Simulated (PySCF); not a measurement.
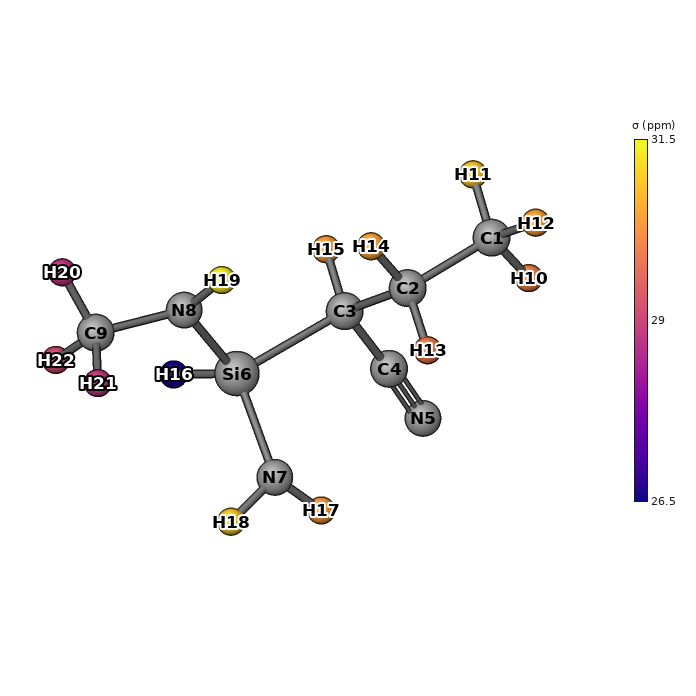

Atoms are coloured by their isotropic NMR shieldings (H only, the others grey). Computed geometry: GFN2-xTB optimisation. No frequency run is at hand to confirm it as a minimum. Method: GIAO PBE0/pcSseg-1 NMR shielding, non-relativistic, gas phase (PySCF 2.14.0).

List the isotropic NMR shieldings of the H atoms.

```tsv
atom	σ (ppm)
H10	29.98
H11	30.89
H12	30.43
H13	29.91
H14	30.50
H15	30.39
H16	26.57
H17	30.34
H18	30.94
H19	31.38
H20	28.75
H21	28.81
H22	29.08
```

The geometry is semi-empirical. Around Si such bond lengths and angles can be off by a tenth of an ångström or more and by several degrees, and values that hang on the shape move with them.

The PBE0/pcSseg-1 NMR shielding run behind this (22 atoms in its input) took 91 s of wall time on one thread of Arm Neoverse N1, with a peak memory of 1.1 GiB. The host was shared with other jobs.
